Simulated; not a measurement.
# Single-point calculation, with input and output: C$_{4}$H$_{6}$O$_{2}$

C$_{4}$H$_{6}$O$_{2}$, SMILES O=CCC1CO1, set up with RKS TPSS/6-31G.

The geometry comes from this level: PBE0-D4/def2-TZVP.

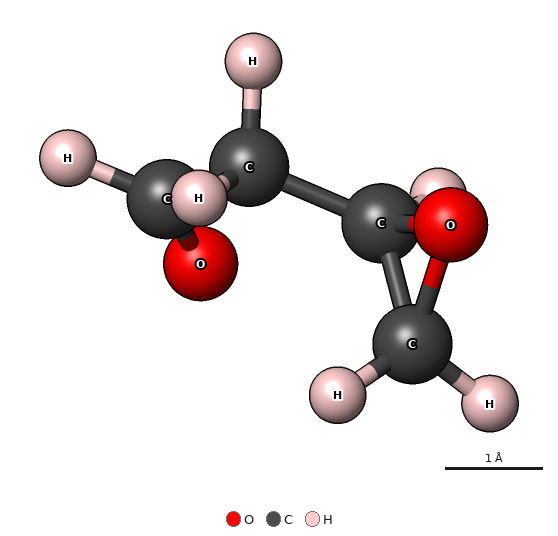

Fig. 1: The structure (ball-and-stick view, seen at a tilt). Bond lengths as drawn: C–C 1.46 to 1.50 Å, C–H 1.09 to 1.11 Å and C–O 1.20 to 1.42 Å.

### Input file
```yaml
crystal:
  periodic: [false, false, false]
  atoms:
    - {symbol: O, position_ang: [-0.638464, -1.729524, -1.358228]}
    - {symbol: C, position_ang: [-1.328635, -1.094971, -0.608930]}
    - {symbol: C, position_ang: [-0.907530, 0.173580, 0.070052]}
    - {symbol: C, position_ang: [0.488107, 0.603745, -0.258145]}
    - {symbol: C, position_ang: [1.613097, 0.268675, 0.603589]}
    - {symbol: O, position_ang: [1.055264, 1.574226, 0.606737]}
    - {symbol: H, position_ang: [-2.362182, -1.428905, -0.371483]}
    - {symbol: H, position_ang: [-1.027292, 0.041197, 1.152322]}
    - {symbol: H, position_ang: [-1.632002, 0.951968, -0.205985]}
    - {symbol: H, position_ang: [0.692450, 0.766224, -1.313970]}
    - {symbol: H, position_ang: [1.437675, -0.313372, 1.505610]}
    - {symbol: H, position_ang: [2.609511, 0.187149, 0.178421]}
basis:
  gaussian: {orbitals: 6-31G}
hamiltonian: {xc: {name: TPSS}}
```

Launched with:
```bash
dft run in.yaml --threads 4 --pin off --events-out ev --progress --plain --max-ram 10444MiB
```

### The program's output
```
Error: YAML parse error: error: line 18 column 19: hamiltonian.xc: no functional is named "TPSS"; the names, which are not case-sensitive, are SVWN5, SPW92, PBE, PBE0, PBEsol, revPBE, revPBE0, RPBE, rPW86-PBE, HSE06, wPBEh, LC-wPBE, HISS, HF, BLYP, B3LYP, B3LYP5, BHLYP, CAM-B3LYP, r2SCAN, r2SCANh, r2SCAN0, r2SCAN50, B97, wB97, wB97X, wB97X-V, B97M-V, wB97M-V, B2PLYP, B2GP-PLYP, PBE0-DH, PBE-QIDH
  --> <input>:18:19
   |
16 | basis:
17 |   gaussian: {orbitals: 6-31G}
18 | hamiltonian: {xc: {name: TPSS}}
   |                   ^ hamiltonian.xc: no functional is named "TPSS"; the names, which are not case-sensitive, are SVWN5, SPW92, PBE, PBE0, PBEsol, revPBE, revPBE0, RPBE, rPW86-PBE, HSE06, wPBEh, LC-wPBE, HISS, HF, BLYP, B3LYP, B3LYP5, BHLYP, CAM-B3LYP, r2SCAN, r2SCANh, r2SCAN0, r2SCAN50, B97, wB97, wB97X, wB97X-V, B97M-V, wB97M-V, B2PLYP, B2GP-PLYP, PBE0-DH, PBE-QIDH
```

### Outcome

```csv
quantity,value
outcome,refused by the program
hardware,"4 threads of Intel Xeon, 15 GiB of memory available, shared host"
```

The input was spoiled on purpose: method. The program refused the input: “YAML parse error: error: line 18 column 19: hamiltonian.xc: no functional is named "TPSS" …”

Time and hardware: the run behind this (12 atoms in its input) lasted 0.05 s of wall time on 4 threads of Intel Xeon Platinum 8488C. The machine was shared, so the time is rough. The program was a development build.
